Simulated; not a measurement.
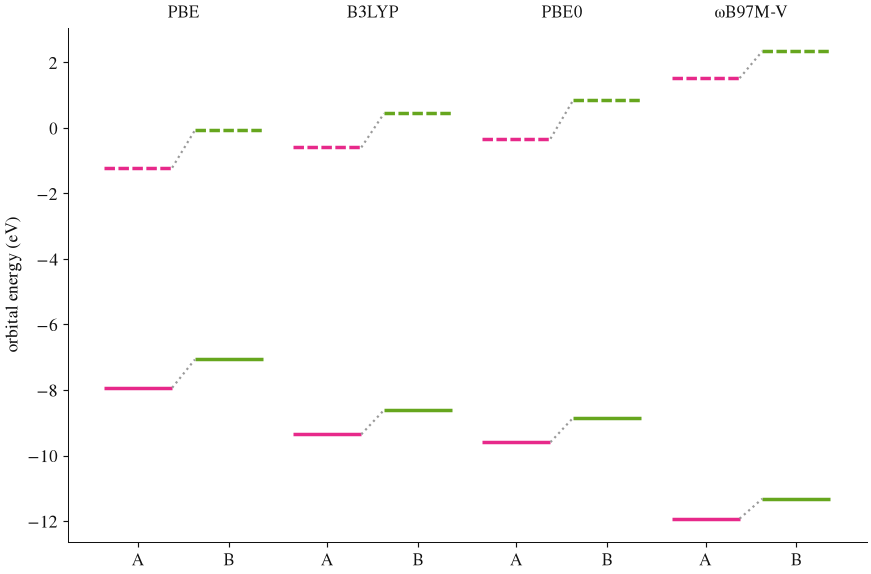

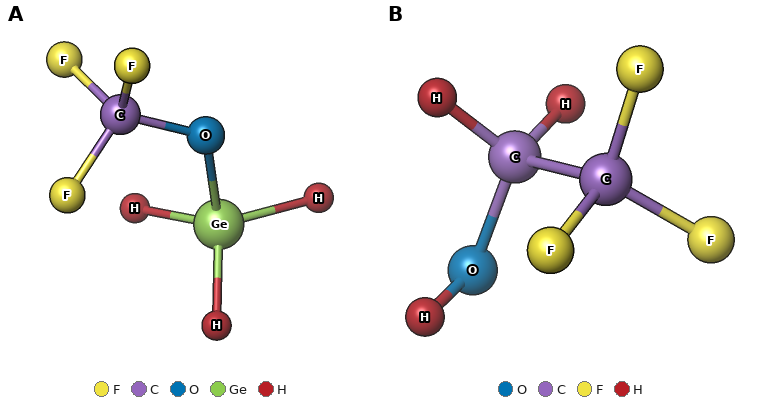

One change: A, CH₃F₃GeO (SMILES FC(F)(F)[O][GeH3]), becomes B, C₂H₃F₃O (SMILES OCC(F)(F)F). GeH₃O (bound through O) on C is replaced by CH₃O (bound through C). HOMO (solid) and LUMO (dashed) computed in def2-TZVPP at PBE0-D4/def2-TZVP geometries, both minima by their frequencies, gas phase. Empty levels above zero depend strongly on the basis.

Q: What does the change do to HOMO and LUMO?

A: PBE: the HOMO rises by 0.86 eV, the LUMO rises by 1.14 eV, and the separation goes from 6.72 to 7.00 eV. B3LYP: the HOMO rises by 0.74 eV, the LUMO rises by 1.04 eV, and the separation goes from 8.76 to 9.06 eV. PBE0: the HOMO rises by 0.74 eV, the LUMO rises by 1.18 eV, and the separation goes from 9.26 to 9.70 eV. ωB97M-V: the HOMO rises by 0.61 eV, the LUMO rises by 0.82 eV, and the separation goes from 13.45 to 13.66 eV.

Q: Do the functionals agree on the effect?

A: They agree on the direction for both levels; the HOMO shift lies between 0.61 and 0.86 eV and the LUMO shift between 0.82 and 1.18 eV, while the separations themselves differ by up to 6.7 eV between functionals.
